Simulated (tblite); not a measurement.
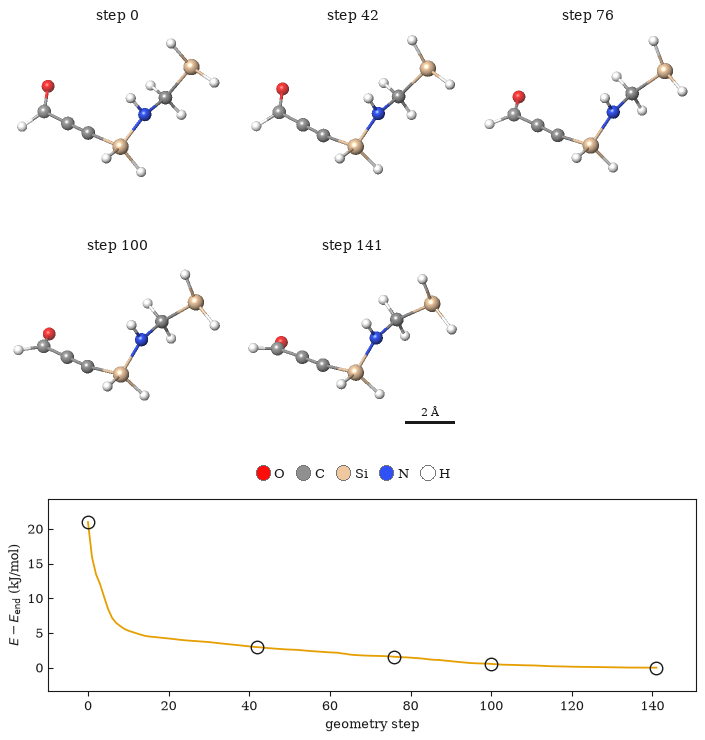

Frames of a relaxation of C4H8NOSi2 (multiplicity 2), marked on the history of the run. Style: ball-and-stick. Shown at a tilt.

Computed with GFN2-xTB geometry optimisation, gas phase in tblite. 

Q: What happens along the run?

A: After 141 geometry steps the energy has fallen by 21.0 kJ/mol. The largest move after the best rigid fit is that of the O atom, 1.29 Å. Largest moves by element: O 1.29 Å, H 0.84 Å, Si 0.43 Å, C 0.37 Å, N 0.32 Å. Among the contacts that change: C–Si 1.867 → 1.899 Å, H–Si 1.486 → 1.455 Å, N–Si 1.708 → 1.722 Å, C–O 1.221 → 1.208 Å. Bond angles that change, for instance: Si–N–H 107.0° → 117.9°, H–Si–H 110.6° → 116.0°, H–Si–H 108.8° → 113.0°. The run took 1 s on 1 thread of Arm Neoverse V2 (shared host). From step 0 to 42: an H atom moves most (0.30 Å), energy −18.0 kJ/mol. From step 42 to 76: the O atom moves most (0.44 Å), energy −1.39 kJ/mol. From step 76 to 100: the O atom moves most (0.32 Å), energy −1.03 kJ/mol. From step 100 to 141: the O atom moves most (0.40 Å), energy −0.54 kJ/mol.
